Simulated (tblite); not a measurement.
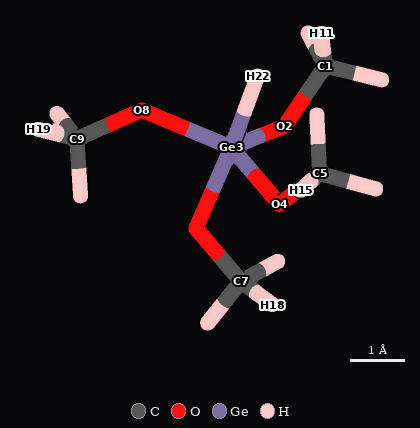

**Figure 1.** The structure (stick view, seen at a tilt; atoms are numbered from 1 in the order of the input). Sticks mark near contacts.

## Frequency calculation, with input and output: C4H13GeO4 (charge −1)

System: C4H13GeO4, charge −1, SMILES C[O][GeH-]([O]C)([O]C)[O]C.
Method: GFN2-xTB harmonic vibrations, gas phase (tblite 0.8.0).

Input file:
```
{"job": {"kind": "ir", "xc": "GFN2-xTB", "basis": "xTB"}, "charge": -1, "multiplicity": 1}
C     -1.073574    -0.097247     2.662912
O     -0.008699    -0.054184     1.793527
Ge    -0.265670     0.266943    -0.076474
O     -0.499274    -1.303184    -1.163968
C     -1.748138    -1.829870    -1.389580
O      1.550680     0.193348    -0.357732
C      2.286428    -0.938487    -0.024052
O     -0.384713     1.986443    -0.737683
C      0.641730     2.802458    -1.201332
H     -1.145774    -1.087660     3.138617
H     -2.028874     0.099886     2.148626
H     -0.954810     0.659857     3.451988
H     -2.539605    -1.212810    -0.930995
H     -1.825673    -2.843497    -0.966624
H     -1.950651    -1.888153    -2.469313
H      3.339880    -0.729719    -0.260123
H      2.202389    -1.172380     1.041236
H      1.962031    -1.813012    -0.596057
H      0.289906     3.341008    -2.093212
H      0.921461     3.541727    -0.438117
H      1.530040     2.227929    -1.462185
H     -1.850922     0.401622     0.113916
```

The first line tells a small driver script what to run in tblite; the rest is the geometry in Å.

Hardware: 1 CPU thread, shared host.

Run as:
```bash
OMP_NUM_THREADS=1 python <driver script> task.json out
```

The program's output:
```
mode    cm-1     km/mol
  1      19.8      0.04
  2      34.4      2.05
  3      39.6      1.30
  4      81.7      0.13
  5      89.9      4.52
  6     110.7      0.52
  7     114.9      2.64
  8     148.1      3.03
  9     153.4      2.51
 10     155.3      1.10
 11     170.5      0.25
 12     181.1      2.27
 13     227.7     13.33
 14     253.3      1.02
 15     279.9      8.53
 16     299.5     49.05
 17     326.0     94.25
 18     367.7    250.27
 19     380.1     49.32
 20     409.4    101.85
 21     417.2    223.06
 22     829.6    161.32
 23     847.8    148.98
 24    1068.8    155.97
 25    1075.3    162.54
 26    1097.6     90.93
 27    1107.5    119.65
 28    1145.3      2.36
 29    1147.9     38.58
 30    1150.8     10.42
 31    1154.4      0.87
 32    1156.2      6.87
 33    1161.5      1.60
 34    1161.9      3.04
 35    1167.5     22.50
 36    1317.4    216.38
 37    1401.0      7.51
 38    1406.5      8.29
 39    1417.9      5.65
 40    1432.5     75.50
 41    1484.3      0.87
 42    1491.0      6.08
 43    1501.4      0.62
 44    1502.3     13.13
 45    1503.5      2.62
 46    1503.9      0.37
 47    1505.0      5.84
 48    1508.3      0.89
 49    2786.7     56.81
 50    2794.8     62.74
 51    2814.8     55.23
 52    2818.3    207.15
 53    2839.9    133.03
 54    2853.4    192.68
 55    2857.0    205.20
 56    2859.6    100.33
 57    2865.7    102.78
 58    2902.7     68.24
 59    2925.7     74.42
 60    2973.5     41.95
ZPE 435.437  H(298)-E 478.663  G(298)-E 326.061 kJ/mol  S 511.83 J/(mol K)
```

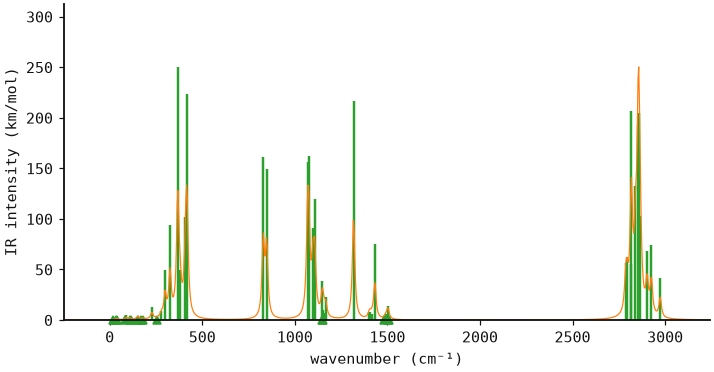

**Figure 2.** Harmonic infrared spectrum, unscaled: sticks (degenerate modes added up, dark ones marked on the axis) with a Lorentzian envelope of 16 cm⁻¹ full width, scaled to the tallest stick. 60 modes from 20 to 2974 cm⁻¹, none imaginary. The strongest line is at 368 cm⁻¹ (250 km/mol).

Summary:

- outcome: converged
- total energy: −915.1561 eV
- zero-point energy: 104.0720 kcal/mol
- wall time: 0.85 s
- peak memory: 0.3 GiB

Hardware: one thread of Arm Neoverse V2. The machine was shared with other jobs.
